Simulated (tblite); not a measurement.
**Geometry relaxation, with input and output: C12H10Cl2Si**

System: C12H10Cl2Si, SMILES Cl[Si](Cl)(c1ccccc1)c1ccccc1.
Method: GFN2-xTB geometry optimisation, gas phase (tblite 0.8.0).

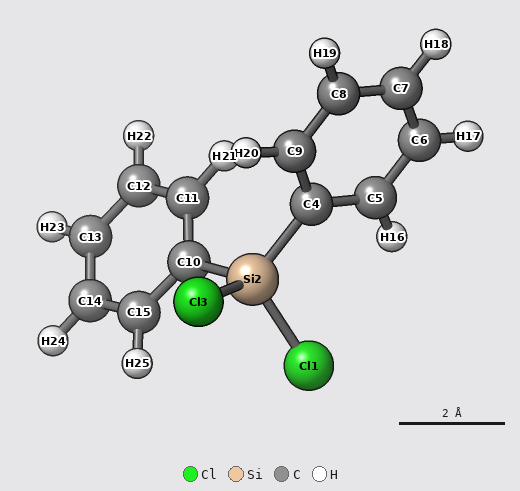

Fig. 1: The structure as given in the input (ball-and-stick view, seen at a tilt; atoms are numbered from 1 in the order of the input). Bond lengths as drawn: Cl–Si 2.02 to 2.04 Å, C–C 1.39 to 1.43 Å, C–H 1.08 to 1.10 Å and C–Si 1.85 to 1.86 Å.

### Summary

```csv
quantity,value
outcome,converged
total energy,−1133.9169 eV
hardware,"1 CPU thread, shared host"
wall time,1.3 s
peak memory,0.18 GiB
```

### The input
```
{"job": {"xc": "GFN2-xTB", "basis": "xTB", "kind": "relax"}, "charge": 0, "multiplicity": 1}
Cl     0.184700    -3.258100    -0.251800
Si     0.243400    -1.330600    -0.924800
Cl     0.779500    -1.349400    -2.876600
C     -1.406900    -0.525600    -0.715100
C     -2.275300    -0.902700     0.350400
C     -3.521800    -0.282300     0.507600
C     -3.920400     0.725000    -0.367200
C     -3.077800     1.113600    -1.400000
C     -1.835900     0.488000    -1.572500
C      1.566900    -0.450200     0.031800
C      1.295000     0.696700     0.797500
C      2.307000     1.352300     1.507000
C      3.613000     0.883900     1.467300
C      3.920200    -0.248500     0.701000
C      2.902400    -0.897800    -0.001200
H     -2.002100    -1.678500     1.067600
H     -4.167800    -0.583300     1.328500
H     -4.889100     1.195800    -0.233800
H     -3.397600     1.896600    -2.083200
H     -1.212800     0.832900    -2.395500
H      0.286600     1.114100     0.872900
H      2.074300     2.241600     2.095200
H      4.409900     1.402100     2.019200
H      4.930200    -0.627200     0.663000
H      3.183700    -1.784400    -0.578300
```

The first line tells a small driver script what to run in tblite; the rest is the geometry in Å.

Run as:
```bash
OMP_NUM_THREADS=1 python <driver script> task.json out
```

### Output
```
step      E/eV     max force
  0   -1133.76785    1.770
  1   -1133.86270    0.569
  2   -1133.89281    0.271
  3   -1133.90447    0.211
  4   -1133.90891    0.115
  5   -1133.91166    0.117
  6   -1133.91315    0.085
  7   -1133.91428    0.065
  8   -1133.91495    0.045
  9   -1133.91526    0.036
 10   -1133.91526    0.036
 11   -1133.91535    0.026
 12   -1133.91551    0.028
 13   -1133.91558    0.030
 14   -1133.91572    0.031
 15   -1133.91585    0.033
 16   -1133.91598    0.025
 17   -1133.91606    0.018
 18   -1133.91614    0.025
 19   -1133.91621    0.027
 20   -1133.91628    0.019
 21   -1133.91632    0.012
 22   -1133.91634    0.008
 23   -1133.91636    0.008
 24   -1133.91637    0.008
 25   -1133.91638    0.008
 26   -1133.91639    0.007
 27   -1133.91639    0.005
 28   -1133.91640    0.008
 29   -1133.91641    0.007
 30   -1133.91642    0.006
 31   -1133.91642    0.007
 32   -1133.91643    0.010
 33   -1133.91644    0.013
 34   -1133.91645    0.011
 35   -1133.91646    0.007
 36   -1133.91647    0.005
 37   -1133.91647    0.007
 38   -1133.91648    0.008
 39   -1133.91649    0.006
 40   -1133.91650    0.006
 41   -1133.91650    0.008
 42   -1133.91652    0.014
 43   -1133.91653    0.017
 44   -1133.91655    0.013
 45   -1133.91657    0.011
 46   -1133.91659    0.010
 47   -1133.91661    0.017
 48   -1133.91664    0.021
 49   -1133.91666    0.017
 50   -1133.91668    0.010
 51   -1133.91670    0.010
 52   -1133.91672    0.016
 53   -1133.91674    0.018
 54   -1133.91676    0.014
 55   -1133.91677    0.006
 56   -1133.91678    0.005
 57   -1133.91678    0.007
 58   -1133.91679    0.007
 59   -1133.91680    0.007
 60   -1133.91681    0.007
 61   -1133.91682    0.009
 62   -1133.91683    0.011
 63   -1133.91684    0.010
 64   -1133.91685    0.007
 65   -1133.91686    0.006
 66   -1133.91687    0.008
 67   -1133.91688    0.009
 68   -1133.91688    0.008
 69   -1133.91689    0.008
 70   -1133.91690    0.008
 71   -1133.91690    0.007
 72   -1133.91691    0.008
 73   -1133.91691    0.007
 74   -1133.91692    0.003
```

### Trajectory as extended XYZ (Å, eV, eV/Å), 9 of the 12 frames kept, from step=0 to step=74
```
25
Properties=species:S:1:pos:R:3:forces:R:3 step=0 energy=-1133.76785
Cl    0.1847   -3.2581   -0.2518   -0.0440   0.0240  -0.0420
Si    0.2434   -1.3306   -0.9248    0.2480  -0.7850  -0.2580
Cl    0.7795   -1.3494   -2.8766    0.0080  -0.0170  -0.1840
C    -1.4069   -0.5256   -0.7151   -1.5520   0.1630   0.8350
C    -2.2753   -0.9027    0.3504   -0.2720   0.5520  -0.4730
C    -3.5218   -0.2823    0.5076    0.6870  -0.1730  -0.1440
C    -3.9204    0.7250   -0.3672    0.1660  -0.1710   0.0500
C    -3.0778    1.1136   -1.4000    0.2440  -0.2990   0.0580
C    -1.8359    0.4880   -1.5725   -0.5890   0.4200   0.0450
C     1.5669   -0.4502    0.0318    1.1120   0.8030   0.7440
C     1.2950    0.6967    0.7975    0.3160   0.1660   0.2370
C     2.3070    1.3523    1.5070   -0.1290  -0.1670  -0.1650
C     3.6130    0.8839    1.4673    0.3210  -0.2250  -0.1840
C     3.9202   -0.2485    0.7010   -0.8510   0.3110   0.1220
C     2.9024   -0.8978   -0.0012    0.2940   0.0990   0.1920
H    -2.0021   -1.6785    1.0676    0.0920   0.2580  -0.4100
H    -4.1678   -0.5833    1.3285    0.1350   0.0590  -0.2090
H    -4.8891    1.1958   -0.2338    0.1730  -0.0400  -0.0610
H    -3.3976    1.8966   -2.0832    0.1550  -0.1740   0.1320
H    -1.2128    0.8329   -2.3955   -0.0450  -0.2380   0.2420
H     0.2866    1.1141    0.8729    0.3180  -0.3500  -0.1870
H     2.0743    2.2416    2.0952    0.0160  -0.3150  -0.2090
H     4.4099    1.4021    2.0192   -0.4600  -0.2840  -0.2840
H     4.9302   -0.6272    0.6630   -0.0320   0.0320  -0.0150
H     3.1837   -1.7844   -0.5783   -0.3100   0.3500   0.1670
25
Properties=species:S:1:pos:R:3:forces:R:3 step=6 energy=-1133.91315
Cl    0.1792   -3.2646   -0.2548   -0.0220   0.0350  -0.0300
Si    0.2493   -1.3390   -0.9184    0.0140  -0.0670  -0.0500
Cl    0.7762   -1.3523   -2.8881   -0.0430  -0.0090   0.0480
C    -1.4376   -0.5212   -0.7038   -0.0410   0.0210   0.0310
C    -2.2867   -0.8875    0.3394    0.0000  -0.0220   0.0250
C    -3.5151   -0.2763    0.5071    0.0080  -0.0210   0.0070
C    -3.9179    0.7199   -0.3644   -0.0200   0.0120   0.0130
C    -3.0832    1.1080   -1.3970    0.0210   0.0010  -0.0120
C    -1.8551    0.4946   -1.5615   -0.0150   0.0100  -0.0230
C     1.5950   -0.4296    0.0468    0.0360   0.0160   0.0260
C     1.3147    0.7022    0.8077   -0.0100   0.0200   0.0020
C     2.3143    1.3525    1.5070   -0.0190   0.0150   0.0030
C     3.6141    0.8816    1.4598    0.0250   0.0120   0.0220
C     3.9114   -0.2427    0.7097    0.0010   0.0070   0.0000
C     2.9102   -0.8886    0.0114    0.0280  -0.0260  -0.0140
H    -1.9879   -1.6617    1.0308    0.0440  -0.0240  -0.0370
H    -4.1607   -0.5807    1.3177   -0.0010   0.0030   0.0060
H    -4.8781    1.1929   -0.2372   -0.0690   0.0390   0.0070
H    -3.3899    1.8892   -2.0766    0.0010   0.0070  -0.0080
H    -1.2149    0.8077   -2.3717    0.0440  -0.0240  -0.0240
H     0.3049    1.0827    0.8544   -0.0430  -0.0310  -0.0300
H     2.0759    2.2300    2.0891    0.0080   0.0140   0.0170
H     4.3921    1.3891    2.0073    0.0540   0.0300   0.0300
H     4.9223   -0.6182    0.6654    0.0320   0.0100   0.0170
H     3.1565   -1.7639   -0.5709   -0.0340  -0.0280  -0.0270
25
Properties=species:S:1:pos:R:3:forces:R:3 step=20 energy=-1133.91628
Cl    0.1581   -3.2646   -0.2667   -0.0030  -0.0140   0.0070
Si    0.2496   -1.3392   -0.9166    0.0020   0.0080   0.0030
Cl    0.7502   -1.3585   -2.8880    0.0030   0.0000  -0.0190
C    -1.4374   -0.5178   -0.7018   -0.0180   0.0040   0.0020
C    -2.2872   -0.8890    0.3386    0.0040  -0.0050   0.0050
C    -3.5152   -0.2765    0.5078    0.0010  -0.0030   0.0000
C    -3.9173    0.7233   -0.3615    0.0030   0.0000   0.0020
C    -3.0835    1.1085   -1.3975    0.0030   0.0030  -0.0020
C    -1.8559    0.4943   -1.5637    0.0010   0.0010  -0.0050
C     1.6020   -0.4310    0.0483    0.0100   0.0020   0.0070
C     1.3179    0.7018    0.8076   -0.0050   0.0000  -0.0030
C     2.3153    1.3552    1.5089   -0.0060  -0.0030  -0.0030
C     3.6170    0.8861    1.4632    0.0000   0.0010   0.0050
C     3.9172   -0.2387    0.7133   -0.0020   0.0010  -0.0020
C     2.9183   -0.8890    0.0136    0.0010  -0.0040  -0.0040
H    -1.9828   -1.6714    1.0182   -0.0010   0.0020   0.0020
H    -4.1615   -0.5807    1.3182    0.0030  -0.0030   0.0010
H    -4.8780    1.1992   -0.2333   -0.0120   0.0100   0.0050
H    -3.3917    1.8888   -2.0780    0.0040  -0.0030  -0.0030
H    -1.2135    0.7974   -2.3773    0.0030   0.0030   0.0000
H     0.3035    1.0730    0.8470    0.0000  -0.0020   0.0000
H     2.0775    2.2323    2.0932   -0.0070  -0.0040  -0.0050
H     4.3961    1.3947    2.0109    0.0090   0.0110   0.0080
H     4.9313   -0.6082    0.6748    0.0010  -0.0040  -0.0030
H     3.1588   -1.7658   -0.5702    0.0060   0.0000   0.0030
25
Properties=species:S:1:pos:R:3:forces:R:3 step=26 energy=-1133.91639
Cl    0.1549   -3.2659   -0.2669    0.0020   0.0040  -0.0010
Si    0.2497   -1.3395   -0.9174   -0.0010  -0.0010   0.0020
Cl    0.7474   -1.3589   -2.8908    0.0020   0.0000   0.0000
C    -1.4378   -0.5179   -0.7020   -0.0020   0.0010   0.0000
C    -2.2873   -0.8893    0.3386    0.0000   0.0000  -0.0010
C    -3.5153   -0.2765    0.5079    0.0010   0.0020  -0.0010
C    -3.9174    0.7244   -0.3606    0.0030  -0.0010   0.0000
C    -3.0835    1.1090   -1.3973   -0.0010  -0.0010   0.0010
C    -1.8562    0.4942   -1.5642    0.0000   0.0010   0.0010
C     1.6032   -0.4322    0.0481    0.0030   0.0000  -0.0020
C     1.3183    0.7008    0.8070    0.0000  -0.0030   0.0000
C     2.3150    1.3547    1.5088   -0.0010  -0.0020  -0.0010
C     3.6175    0.8870    1.4644   -0.0030   0.0000  -0.0030
C     3.9182   -0.2377    0.7141   -0.0010   0.0000   0.0010
C     2.9198   -0.8890    0.0140    0.0020  -0.0010   0.0010
H    -1.9830   -1.6719    1.0180   -0.0010   0.0040   0.0000
H    -4.1611   -0.5817    1.3184    0.0020   0.0020  -0.0030
H    -4.8779    1.2014   -0.2315    0.0050   0.0000   0.0010
H    -3.3914    1.8885   -2.0790    0.0010  -0.0020   0.0040
H    -1.2135    0.7974   -2.3776   -0.0030   0.0010   0.0030
H     0.3038    1.0718    0.8466    0.0020  -0.0030  -0.0020
H     2.0752    2.2318    2.0923   -0.0020  -0.0030  -0.0030
H     4.3964    1.3971    2.0122   -0.0060  -0.0020  -0.0020
H     4.9323   -0.6078    0.6750   -0.0020   0.0030   0.0010
H     3.1619   -1.7660   -0.5690    0.0030   0.0010   0.0020
25
Properties=species:S:1:pos:R:3:forces:R:3 step=40 energy=-1133.91650
Cl    0.1542   -3.2676   -0.2671   -0.0010   0.0010  -0.0030
Si    0.2500   -1.3419   -0.9192    0.0010   0.0000  -0.0030
Cl    0.7484   -1.3600   -2.8927   -0.0020  -0.0020   0.0040
C    -1.4371   -0.5178   -0.7023    0.0040  -0.0030  -0.0010
C    -2.2863   -0.8885    0.3388    0.0020  -0.0010   0.0000
C    -3.5136   -0.2746    0.5096    0.0020   0.0010  -0.0010
C    -3.9151    0.7270   -0.3582   -0.0010   0.0020   0.0010
C    -3.0821    1.1109   -1.3956    0.0020  -0.0010   0.0020
C    -1.8555    0.4950   -1.5635    0.0020  -0.0010  -0.0010
C     1.6052   -0.4365    0.0456   -0.0030   0.0000   0.0000
C     1.3164    0.6959    0.8035   -0.0020   0.0000   0.0000
C     2.3099    1.3531    1.5064    0.0010  -0.0010   0.0000
C     3.6134    0.8884    1.4639    0.0010   0.0000   0.0000
C     3.9183   -0.2362    0.7153   -0.0030   0.0010   0.0010
C     2.9228   -0.8906    0.0140   -0.0030  -0.0010   0.0000
H    -1.9822   -1.6710    1.0183    0.0010  -0.0030   0.0020
H    -4.1593   -0.5794    1.3202    0.0040   0.0010   0.0000
H    -4.8744    1.2057   -0.2273   -0.0010   0.0000   0.0000
H    -3.3901    1.8909   -2.0766    0.0030  -0.0010   0.0020
H    -1.2133    0.7982   -2.3772    0.0020   0.0010  -0.0020
H     0.3007    1.0632    0.8407   -0.0030   0.0050   0.0020
H     2.0669    2.2298    2.0891   -0.0020  -0.0020  -0.0020
H     4.3901    1.4008    2.0123   -0.0010   0.0020   0.0020
H     4.9337   -0.6030    0.6790   -0.0050   0.0000  -0.0020
H     3.1681   -1.7675   -0.5677    0.0020  -0.0010  -0.0010
25
Properties=species:S:1:pos:R:3:forces:R:3 step=47 energy=-1133.91661
Cl    0.1528   -3.2730   -0.2720   -0.0010  -0.0120   0.0030
Si    0.2502   -1.3482   -0.9224    0.0030   0.0160  -0.0040
Cl    0.7481   -1.3653   -2.8953    0.0000  -0.0020  -0.0050
C    -1.4343   -0.5197   -0.7036    0.0010  -0.0020   0.0000
C    -2.2820   -0.8882    0.3395    0.0000  -0.0020  -0.0010
C    -3.5072   -0.2711    0.5132    0.0000  -0.0040  -0.0010
C    -3.9089    0.7313   -0.3536    0.0020  -0.0040  -0.0020
C    -3.0760    1.1144   -1.3914    0.0010  -0.0040  -0.0060
C    -1.8514    0.4954   -1.5628    0.0010  -0.0030   0.0020
C     1.6034   -0.4407    0.0432   -0.0030   0.0010   0.0000
C     1.3107    0.6917    0.7999   -0.0010  -0.0010  -0.0010
C     2.3016    1.3517    1.5036   -0.0050   0.0020   0.0000
C     3.6065    0.8909    1.4637   -0.0040   0.0000  -0.0010
C     3.9148   -0.2335    0.7164   -0.0020  -0.0030  -0.0010
C     2.9223   -0.8913    0.0139   -0.0040   0.0010   0.0000
H    -1.9791   -1.6726    1.0175    0.0010   0.0030   0.0000
H    -4.1514   -0.5751    1.3251   -0.0030   0.0000   0.0020
H    -4.8689    1.2090   -0.2235    0.0070   0.0060   0.0060
H    -3.3830    1.8956   -2.0713    0.0000   0.0030  -0.0010
H    -1.2109    0.7972   -2.3786    0.0010   0.0000   0.0050
H     0.2942    1.0575    0.8354    0.0020  -0.0010   0.0010
H     2.0543    2.2279    2.0847    0.0020   0.0060   0.0040
H     4.3807    1.4064    2.0129    0.0000  -0.0020  -0.0010
H     4.9307   -0.5985    0.6816    0.0040   0.0000  -0.0010
H     3.1718   -1.7677   -0.5669   -0.0040   0.0020   0.0020
25
Properties=species:S:1:pos:R:3:forces:R:3 step=53 energy=-1133.91674
Cl    0.1508   -3.2809   -0.2783    0.0030   0.0150  -0.0050
Si    0.2515   -1.3539   -0.9283   -0.0050  -0.0140   0.0110
Cl    0.7480   -1.3731   -2.9010    0.0020   0.0000  -0.0050
C    -1.4310   -0.5232   -0.7055   -0.0050  -0.0010  -0.0010
C    -2.2770   -0.8893    0.3399   -0.0010  -0.0030  -0.0010
C    -3.5000   -0.2687    0.5168    0.0010  -0.0010   0.0000
C    -3.9006    0.7349   -0.3492    0.0030   0.0030   0.0040
C    -3.0690    1.1168   -1.3884    0.0010   0.0020   0.0030
C    -1.8466    0.4942   -1.5625   -0.0020  -0.0020  -0.0040
C     1.6006   -0.4444    0.0405    0.0010   0.0010   0.0000
C     1.3032    0.6876    0.7960   -0.0010   0.0010  -0.0010
C     2.2908    1.3513    1.5009    0.0000  -0.0010  -0.0010
C     3.5969    0.8937    1.4632    0.0000   0.0000   0.0030
C     3.9100   -0.2307    0.7179    0.0000   0.0030  -0.0020
C     2.9205   -0.8917    0.0141    0.0000   0.0010  -0.0020
H    -1.9741   -1.6737    1.0178    0.0010   0.0000  -0.0010
H    -4.1427   -0.5695    1.3313    0.0000  -0.0010  -0.0030
H    -4.8578    1.2169   -0.2150    0.0010   0.0050   0.0030
H    -3.3740    1.9016   -2.0651    0.0000  -0.0050  -0.0020
H    -1.2060    0.7960   -2.3781    0.0020  -0.0010   0.0000
H     0.2857    1.0505    0.8296   -0.0020   0.0000   0.0000
H     2.0406    2.2279    2.0806    0.0020  -0.0020   0.0000
H     4.3688    1.4116    2.0133    0.0030   0.0010   0.0010
H     4.9273   -0.5922    0.6843   -0.0010   0.0010   0.0020
H     3.1734   -1.7677   -0.5658   -0.0040  -0.0010   0.0000
25
Properties=species:S:1:pos:R:3:forces:R:3 step=67 energy=-1133.91688
Cl    0.1550   -3.2869   -0.2833    0.0010  -0.0010   0.0020
Si    0.2518   -1.3609   -0.9317    0.0020   0.0020  -0.0090
Cl    0.7508   -1.3785   -2.9047   -0.0010   0.0000   0.0040
C    -1.4295   -0.5288   -0.7084   -0.0020  -0.0030  -0.0020
C    -2.2741   -0.8930    0.3385   -0.0030  -0.0010  -0.0020
C    -3.4928   -0.2657    0.5207   -0.0020   0.0000  -0.0010
C    -3.8900    0.7429   -0.3410    0.0000   0.0020   0.0000
C    -3.0614    1.1196   -1.3846   -0.0010   0.0000   0.0020
C    -1.8431    0.4906   -1.5640   -0.0030  -0.0020  -0.0020
C     1.5972   -0.4463    0.0373    0.0000  -0.0010   0.0040
C     1.2957    0.6853    0.7918    0.0020   0.0020   0.0000
C     2.2806    1.3513    1.4983    0.0020   0.0000   0.0010
C     3.5880    0.8969    1.4629    0.0010  -0.0030   0.0030
C     3.9049   -0.2272    0.7185    0.0010   0.0020   0.0010
C     2.9181   -0.8908    0.0135    0.0030   0.0020   0.0010
H    -1.9731   -1.6804    1.0137   -0.0010  -0.0010   0.0000
H    -4.1353   -0.5656    1.3357    0.0020   0.0030   0.0010
H    -4.8423    1.2330   -0.2004    0.0010  -0.0020  -0.0010
H    -3.3660    1.9044   -2.0615    0.0020   0.0010   0.0030
H    -1.2037    0.7890   -2.3818   -0.0010  -0.0010   0.0000
H     0.2773    1.0457    0.8240   -0.0010  -0.0010  -0.0010
H     2.0274    2.2269    2.0782    0.0010  -0.0010  -0.0020
H     4.3578    1.4165    2.0145   -0.0010  -0.0010  -0.0020
H     4.9230   -0.5869    0.6879   -0.0020   0.0020   0.0000
H     3.1731   -1.7671   -0.5649    0.0000   0.0010   0.0000
25
Properties=species:S:1:pos:R:3:forces:R:3 step=74 energy=-1133.91692
Cl    0.1579   -3.2885   -0.2838    0.0000  -0.0010   0.0000
Si    0.2523   -1.3628   -0.9338   -0.0030   0.0010   0.0010
Cl    0.7522   -1.3799   -2.9061    0.0000   0.0000   0.0010
C    -1.4303   -0.5327   -0.7110    0.0000   0.0000   0.0000
C    -2.2744   -0.8955    0.3370    0.0000   0.0000   0.0000
C    -3.4908   -0.2645    0.5220    0.0000   0.0000  -0.0010
C    -3.8865    0.7460   -0.3381   -0.0010  -0.0010   0.0000
C    -3.0591    1.1206   -1.3833    0.0000   0.0000   0.0000
C    -1.8431    0.4880   -1.5656    0.0000  -0.0010  -0.0010
C     1.5962   -0.4472    0.0370    0.0000  -0.0010  -0.0030
C     1.2936    0.6844    0.7909    0.0000  -0.0020  -0.0010
C     2.2775    1.3512    1.4980   -0.0010   0.0010  -0.0010
C     3.5852    0.8976    1.4638    0.0000   0.0020   0.0000
C     3.9034   -0.2260    0.7194    0.0010   0.0000   0.0000
C     2.9176   -0.8903    0.0138    0.0000  -0.0010   0.0000
H    -1.9744   -1.6842    1.0112    0.0010   0.0000   0.0000
H    -4.1322   -0.5620    1.3387    0.0010   0.0000   0.0000
H    -4.8370    1.2389   -0.1952    0.0000   0.0000   0.0000
H    -3.3623    1.9074   -2.0585    0.0000   0.0000   0.0010
H    -1.2046    0.7850   -2.3845    0.0000   0.0000   0.0000
H     0.2748    1.0441    0.8214    0.0000   0.0010   0.0020
H     2.0234    2.2271    2.0768    0.0010   0.0010   0.0010
H     4.3542    1.4182    2.0151    0.0010   0.0000   0.0020
H     4.9218   -0.5845    0.6888    0.0010   0.0000   0.0000
H     3.1738   -1.7662   -0.5648    0.0000  -0.0010   0.0000
```

Hardware: one thread of Intel Xeon 6975P-C. The machine was shared with other jobs.
